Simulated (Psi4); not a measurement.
# Interaction calculation of H2ClO2F (part 1 of 3)

System: H2ClO2F, SMILES OO.FCl.
Method: SAPT(DFT)/jun-cc-pVDZ, RHF (Psi4 1.11).

The geometry comes from this level: GFN2-xTB.

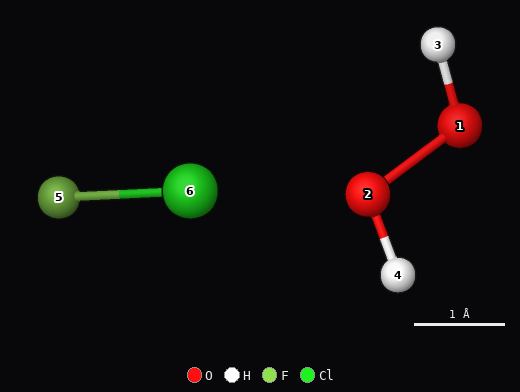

**Figure 1.** The structure (ball-and-stick view, seen at a tilt; atoms are numbered from 1 in the order of the input). Bond lengths as drawn: Cl–F 1.71 Å, H–O 0.97 Å and O–O 1.42 Å.

Input (run.py):
```python
import psi4

psi4.set_memory('1600 MB')
psi4.set_num_threads(1)
psi4.core.set_output_file('clfh2o2.out', False)

mol = psi4.geometry("""
0 1
O     -1.050820    -0.913820    -0.915390
O     -0.934510     0.200800    -0.050920
H     -1.032300    -1.665870    -0.306980
H     -1.117350     0.944700    -0.644410
--
0 1
F      2.859190     0.894670     1.232520
Cl     1.275790     0.539520     0.685180
symmetry c1
no_reorient
no_com
""")

psi4.set_options({
    'basis': 'jun-cc-pVDZ',
    'scf_type': 'df',
    'freeze_core': 'true',
    'sapt_dft_functional': 'pbe0',
    'sapt_dft_grac_shift_a': 0.1,
    'sapt_dft_grac_shift_b': 0.17,
})

E = psi4.energy('sapt(dft)')
print(f'total energy {E:.8f} hartree = {E * 27.211386:.5f} eV')
```

Run as:
```bash
python run.py
```

The program's output:
```
---------------------------------------------------------
                            SAPT(DFT) Procedure

         ---------------------------------------------------------

Warning! The default value of SAPT_DFT_EXCH_DISP_SCALE_SCHEME has changed from DISP to FIXED. Please be careful comparing results with earlier versions.

  ==> Algorithm <==

   SAPT DFT Functional             PBE0
   Monomer A GRAC Shift        0.100000
   Monomer B GRAC Shift        0.170000
   Delta HF                        True
   JK Algorithm                      DF

   Required computations:
     HF   (Dimer)
     HF   (Monomer A)
     HF   (Monomer B)
     DFT  (Monomer A)
     DFT  (Monomer B)

   => Loading Basis Set <=

    Name: JUN-CC-PVDZ
    Role: ORBITAL
    Keyword: BASIS

         ---------------------------------------------------------
                         SAPT(DFT): delta HF Dimer
         ---------------------------------------------------------
                                   SCF
                              RHF Reference
                        1 Threads,   1525 MiB Core
         ---------------------------------------------------------

  ==> Geometry <==

    Molecular point group: c1
    Full point group: C1

    Geometry (in Angstrom), charge = 0, multiplicity = 1:

       Center              X                  Y                   Z               Mass
    ------------   -----------------  -----------------  -----------------  -----------------
         O           -1.050820000000    -0.913820000000    -0.915390000000    15.994914619570
         O           -0.934510000000     0.200800000000    -0.050920000000    15.994914619570
         H           -1.032300000000    -1.665870000000    -0.306980000000     1.007825032230
         H           -1.117350000000     0.944700000000    -0.644410000000     1.007825032230
         F            2.859190000000     0.894670000000     1.232520000000    18.998403162730
         CL           1.275790000000     0.539520000000     0.685180000000    34.968852682000

  Running in c1 symmetry.

  Rotational constants: A =      1.12172  B =      0.05033  C =      0.04857 [cm^-1]
  Rotational constants: A =  33628.22991  B =   1508.87271  C =   1456.20191 [MHz]
  Nuclear repulsion =  163.161558966064831

  Charge       = 0
  Multiplicity = 1
  Electrons    = 44
  Nalpha       = 22
  Nbeta        = 22

  ==> Algorithm <==

  SCF Algorithm Type is DF.
  DIIS enabled.
  MOM disabled.
  Fractional occupation disabled.
  Guess Type is SAD.
  Energy threshold   = 1.00e-08
  Density threshold  = 1.00e-08
  Integral threshold = 1.00e-12

  ==> Primary Basis <==

  Basis Set: JUN-CC-PVDZ
    Blend: JUN-CC-PVDZ
    Number of shells: 40
    Number of basis functions: 86
    Number of Cartesian functions: 90
    Spherical Harmonics?: true
    Max angular momentum: 2

   => Loading Basis Set <=

    Name: (JUN-CC-PVDZ AUX)
    Role: JKFIT
    Keyword: DF_BASIS_SCF

  ==> Integral Setup <==

  DFHelper Memory: AOs need 0.023 GiB; user supplied 1.118 GiB.
  SCF_SUBTYPE=INCORE selected. In-core MEM_DF algorithm will be used.
  Using in-core AOs.

  ==> MemDFJK: Density-Fitted J/K Matrices <==

    J tasked:                   Yes
    K tasked:                   Yes
    wK tasked:                   No
    Memory [MiB]:              1144
    Algorithm:                 Core
    Schwarz Cutoff:           1E-12
    Mask sparsity (%):       7.1660
    Fitting Condition:        1E-10

   => Auxiliary Basis Set <=

  Basis Set: (JUN-CC-PVDZ AUX)
    Blend: JUN-CC-PVDZ-JKFIT
    Number of shells: 138
    Number of basis functions: 404
    Number of Cartesian functions: 463
    Spherical Harmonics?: true
    Max angular momentum: 3

  Minimum eigenvalue in the overlap matrix is 1.3174991459E-03.
  Reciprocal condition number of the overlap matrix is 2.3009089596E-04.
    Using symmetric orthogonalization.

  ==> Pre-Iterations <==

  SCF Guess: Superposition of Atomic Densities via on-the-fly atomic UHF (no occupation information).

   -------------------------
    Irrep   Nso     Nmo
   -------------------------
     A         86      86
   -------------------------
    Total      86      86
   -------------------------

  ==> Iterations <==

                           Total Energy        Delta E     RMS |[F,P]|

   @DF-RHF iter SAD:  -708.56114507608413   -7.08561e+02   0.00000e+00
   @DF-RHF iter   1:  -709.56410920650933   -1.00296e+00   4.51625e-03 DIIS/ADIIS
   @DF-RHF iter   2:  -709.62932082547809   -6.52116e-02   2.18293e-03 DIIS/ADIIS
   @DF-RHF iter   3:  -709.64085251970369   -1.15317e-02   7.16500e-04 DIIS/ADIIS
   @DF-RHF iter   4:  -709.64273612349120   -1.88360e-03   1.81304e-04 DIIS/ADIIS
   @DF-RHF iter   5:  -709.64292215631167   -1.86033e-04   5.28868e-05 DIIS
   @DF-RHF iter   6:  -709.64293838094466   -1.62246e-05   1.93686e-05 DIIS
   @DF-RHF iter   7:  -709.64294196185188   -3.58091e-06   6.60958e-06 DIIS
   @DF-RHF iter   8:  -709.64294224938874   -2.87537e-07   2.79033e-06 DIIS
   @DF-RHF iter   9:  -709.64294233003739   -8.06486e-08   1.07197e-06 DIIS
   @DF-RHF iter  10:  -709.64294234494059   -1.49032e-08   3.91615e-07 DIIS
   @DF-RHF iter  11:  -709.64294234783506   -2.89447e-09   1.53210e-07 DIIS
   @DF-RHF iter  12:  -709.64294234832516   -4.90104e-10   6.05789e-08 DIIS
   @DF-RHF iter  13:  -709.64294234839565   -7.04858e-11   1.38477e-08 DIIS
   @DF-RHF iter  14:  -709.64294234839849   -2.84217e-12   4.05372e-09 DIIS
  Energy and wave function converged.

  ==> Post-Iterations <==

    Orbital Energies [Eh]
    ---------------------

    Doubly Occupied:

       1A   -104.929847     2A    -26.327638     3A    -20.678838
       4A    -20.669032     5A    -10.646858     6A     -8.115115
       7A     -8.108701     8A     -8.108634     9A     -1.587912
      10A     -1.534339    11A     -1.254874    12A     -1.095694
      13A     -0.773175    14A     -0.733358    15A     -0.698625
      16A     -0.677536    17A     -0.677432    18A     -0.633944
      19A     -0.576269    20A     -0.495521    21A     -0.484911
      22A     -0.481681

    Virtual:

      23A      0.060112    24A      0.096471    25A      0.111165
      26A      0.129055    27A      0.144458    28A      0.158727
      29A      0.176382    30A      0.200869    31A      0.209940
      32A      0.230400    33A      0.254794    34A      0.270476
      35A      0.297009    36A      0.322488    37A      0.336060
      38A      0.353891    39A      0.367341    40A      0.427603
      41A      0.504173    42A      0.523563    43A      0.864876
      44A      0.882292    45A      0.929800    46A      0.937253
      47A      0.939364    48A      0.942341    49A      0.957909
      50A      0.959290    51A      0.990441    52A      1.107961
      53A      1.205743    54A      1.244725    55A      1.324331
      56A      1.335230    57A      1.364204    58A      1.405639
      59A      1.515763    60A      1.527025    61A      1.632393
      62A      1.703309    63A      1.742150    64A      1.750478
      65A      1.837554    66A      1.920392    67A      2.113976
      68A      2.247805    69A      2.392284    70A      2.471635
      71A      2.627352    72A      2.679272    73A      2.737754
      74A      2.918543    75A      3.164973    76A      3.263437
      77A      3.369611    78A      3.574247    79A      3.901853
      80A      3.967075    81A      3.976372    82A      3.976375
      83A      3.986302    84A      3.987315    85A      4.208969
      86A      4.234323

    Final Occupation by Irrep:
              A
    DOCC [    22 ]
    NA   [    22 ]
    NB   [    22 ]

  @DF-RHF Final Energy:  -709.64294234839849

   => Energetics <=

    Nuclear Repulsion Energy =            163.1615589660648311
    One-Electron Energy =               -1307.0291387704687622
    Two-Electron Energy =                 434.2246374560054392
    Total Energy =                       -709.6429423483984920

Computation Completed

Properties will be evaluated at   0.000000,   0.000000,   0.000000 [a0]

Properties computed using the SCF density matrix

 Multipole Moments:

 ------------------------------------------------------------------------------------
     Multipole            Electronic (a.u.)      Nuclear  (a.u.)        Total (a.u.)
 ------------------------------------------------------------------------------------

 L = 1.  Multiply by 2.5417464519 to convert [e a0] to [Debye]
 Dipole X            :        -56.7252563           55.5368776           -1.1883787
 Dipole Y            :        -20.7047568           20.4062832           -0.2984737
 Dipole Z            :        -26.9685974           26.5674139           -0.4011835
 Magnitude           :                                                    1.2892938

 ------------------------------------------------------------------------------------

	total time  =          2 seconds =       0.03 minutes

   => Loading Basis Set <=

    Name: JUN-CC-PVDZ
    Role: ORBITAL
    Keyword: BASIS

         ---------------------------------------------------------
                       SAPT(DFT): delta HF Monomer A
         ---------------------------------------------------------
                                   SCF
                              RHF Reference
                        1 Threads,   1525 MiB Core
         ---------------------------------------------------------

  ==> Geometry <==

    Molecular point group: c1
    Full point group: C1

    Geometry (in Angstrom), charge = 0, multiplicity = 1:

       Center              X                  Y                   Z               Mass
    ------------   -----------------  -----------------  -----------------  -----------------
         O           -1.050820000000    -0.913820000000    -0.915390000000    15.994914619570
         O           -0.934510000000     0.200800000000    -0.050920000000    15.994914619570
         H           -1.032300000000    -1.665870000000    -0.306980000000     1.007825032230
         H           -1.117350000000     0.944700000000    -0.644410000000     1.007825032230
      Gh(F)           2.859190000000     0.894670000000     1.232520000000    18.998403162730
      Gh(CL)          1.275790000000     0.539520000000     0.685180000000    34.968852682000

  Running in c1 symmetry.

  Rotational constants: A =      1.12172  B =      0.05033  C =      0.04857 [cm^-1]
  Rotational constants: A =  33628.22991  B =   1508.87271  C =   1456.20191 [MHz]
  Nuclear repulsion =   37.370178587962045

  Charge       = 0
  Multiplicity = 1
  Electrons    = 18
  Nalpha       = 9
  Nbeta        = 9

   => Loading Basis Set <=

    Name: (JUN-CC-PVDZ AUX)
    Role: JKFIT
    Keyword: DF_BASIS_SCF

  Using user-supplied JK object.

Re-using passed JK object instead of rebuilding
  ==> Integral Setup <==

  Minimum eigenvalue in the overlap matrix is 1.3174991459E-03.
  Reciprocal condition number of the overlap matrix is 2.3009089596E-04.
    Using symmetric orthogonalization.

  ==> Iterations <==

                           Total Energy        Delta E     RMS |[F,P]|

   @DF-RHF iter SAD:  -150.05507017286530   -1.50055e+02   0.00000e+00
   @DF-RHF iter   1:  -150.74745696423170   -6.92387e-01   3.66127e-03 DIIS/ADIIS
   @DF-RHF iter   2:  -150.78950148777412   -4.20445e-02   1.28610e-03 DIIS/ADIIS
   @DF-RHF iter   3:  -150.79398333141191   -4.48184e-03   3.40544e-04 DIIS/ADIIS
   @DF-RHF iter   4:  -150.79445673800251   -4.73407e-04   8.28233e-05 DIIS
   @DF-RHF iter   5:  -150.79449600380090   -3.92658e-05   1.40180e-05 DIIS
   @DF-RHF iter   6:  -150.79449766949716   -1.66570e-06   2.68844e-06 DIIS
   @DF-RHF iter   7:  -150.79449775034428   -8.08471e-08   8.32366e-07 DIIS
   @DF-RHF iter   8:  -150.79449775926741   -8.92314e-09   3.37072e-07 DIIS
   @DF-RHF iter   9:  -150.79449776035236   -1.08494e-09   1.99987e-07 DIIS
   @DF-RHF iter  10:  -150.79449776093455   -5.82190e-10   7.31885e-08 DIIS
   @DF-RHF iter  11:  -150.79449776104894   -1.14397e-10   1.18229e-08 DIIS
   @DF-RHF iter  12:  -150.79449776105096   -2.01794e-12   2.65385e-09 DIIS
  Energy and wave function converged.

  ==> Post-Iterations <==

    Final Occupation by Irrep:
              A
    DOCC [     9 ]
    NA   [     9 ]
    NB   [     9 ]

  @DF-RHF Final Energy:  -150.79449776105096

   => Energetics <=

    Nuclear Repulsion Energy =             37.3701785879620445
    One-Electron Energy =                -282.2574005340559893
    Two-Electron Energy =                  94.0927241850429823
    Total Energy =                       -150.7944977610509625

Computation Completed

Properties will be evaluated at   0.000000,   0.000000,   0.000000 [a0]

Properties computed using the SCF density matrix

 Multipole Moments:

 ------------------------------------------------------------------------------------
     Multipole            Electronic (a.u.)      Nuclear  (a.u.)        Total (a.u.)
 ------------------------------------------------------------------------------------

 L = 1.  Multiply by 2.5417464519 to convert [e a0] to [Debye]
 Dipole X            :         33.9574554          -34.0760895           -0.1186341
 Dipole Y            :         12.1366026          -12.1421140           -0.0055114
 Dipole Z            :         16.4280997          -16.4063566            0.0217431
 Magnitude           :                                                    0.1207361

 ------------------------------------------------------------------------------------

	total time  =          0 seconds =       0.00 minutes

   => Loading Basis Set <=

    Name: JUN-CC-PVDZ
    Role: ORBITAL
    Keyword: BASIS

         ---------------------------------------------------------
                       SAPT(DFT): delta HF Monomer B
         ---------------------------------------------------------
                                   SCF
                              RHF Reference
                        1 Threads,   1525 MiB Core
         ---------------------------------------------------------

  ==> Geometry <==

    Molecular point group: c1
    Full point group: C1

    Geometry (in Angstrom), charge = 0, multiplicity = 1:

       Center              X                  Y                   Z               Mass
    ------------   -----------------  -----------------  -----------------  -----------------
      Gh(O)          -1.050820000000    -0.913820000000    -0.915390000000    15.994914619570
      Gh(O)          -0.934510000000     0.200800000000    -0.050920000000    15.994914619570
      Gh(H)          -1.032300000000    -1.665870000000    -0.306980000000     1.007825032230
      Gh(H)          -1.117350000000     0.944700000000    -0.644410000000     1.007825032230
         F            2.859190000000     0.894670000000     1.232520000000    18.998403162730
         CL           1.275790000000     0.539520000000     0.685180000000    34.968852682000

  Running in c1 symmetry.

  Rotational constants: A =      1.12172  B =      0.05033  C =      0.04857 [cm^-1]
  Rotational constants: A =  33628.22991  B =   1508.87271  C =   1456.20191 [MHz]
  Nuclear repulsion =   47.276606268891385

  Charge       = 0
  Multiplicity = 1
  Electrons    = 26
  Nalpha       = 13
  Nbeta        = 13

  ==> Iterations <==

                           Total Energy        Delta E     RMS |[F,P]|

   @DF-RHF iter SAD:  -558.39607620024879   -5.58396e+02   0.00000e+00
   @DF-RHF iter   1:  -558.82476981371235   -4.28694e-01   2.66299e-03 DIIS/ADIIS
   @DF-RHF iter   2:  -558.84291537663228   -1.81456e-02   1.38628e-03 DIIS/ADIIS
   @DF-RHF iter   3:  -558.84728984568596   -4.37447e-03   3.49176e-04 DIIS/ADIIS
   @DF-RHF iter   4:  -558.84767253851248   -3.82693e-04   9.26620e-05 DIIS
   @DF-RHF iter   5:  -558.84770971459648   -3.71761e-05   1.50496e-05 DIIS
   @DF-RHF iter   6:  -558.84771141904491   -1.70445e-06   4.90433e-06 DIIS
   @DF-RHF iter   7:  -558.84771166458358   -2.45539e-07   1.21834e-06 DIIS
   @DF-RHF iter   8:  -558.84771168014765   -1.55641e-08   1.68527e-07 DIIS
   @DF-RHF iter   9:  -558.84771168040584   -2.58183e-10   3.08532e-08 DIIS
   @DF-RHF iter  10:  -558.84771168041152   -5.68434e-12   7.89795e-09 DIIS
  Energy and wave function converged.

  ==> Post-Iterations <==

    Final Occupation by Irrep:
              A
    DOCC [    13 ]
    NA   [    13 ]
    NB   [    13 ]

  @DF-RHF Final Energy:  -558.84771168041152

   => Energetics <=

    Nuclear Repulsion Energy =             47.2766062688913848
    One-Electron Energy =                -867.7702354127902709
    Two-Electron Energy =                 261.6459174634874785
    Total Energy =                       -558.8477116804115212

Computation Completed

Properties will be evaluated at   0.000000,   0.000000,   0.000000 [a0]

Properties computed using the SCF density matrix

 Multipole Moments:

 ------------------------------------------------------------------------------------
     Multipole            Electronic (a.u.)      Nuclear  (a.u.)        Total (a.u.)
 ------------------------------------------------------------------------------------

 L = 1.  Multiply by 2.5417464519 to convert [e a0] to [Debye]
 Dipole X            :        -90.2118149           89.6129672           -0.5988477
 Dipole Y            :        -32.6821725           32.5483971           -0.1337754
 Dipole Z            :        -43.1814540           42.9737705           -0.2076835
 Magnitude           :                                                    0.6478016

 ------------------------------------------------------------------------------------

	total time  =          1 seconds =       0.02 minutes
```

Run time: the Psi4 run behind this (6 atoms in its input) took 33 s on one thread of AMD EPYC 7B13 (Zen 3). The host was shared with other jobs, which can slow a run.
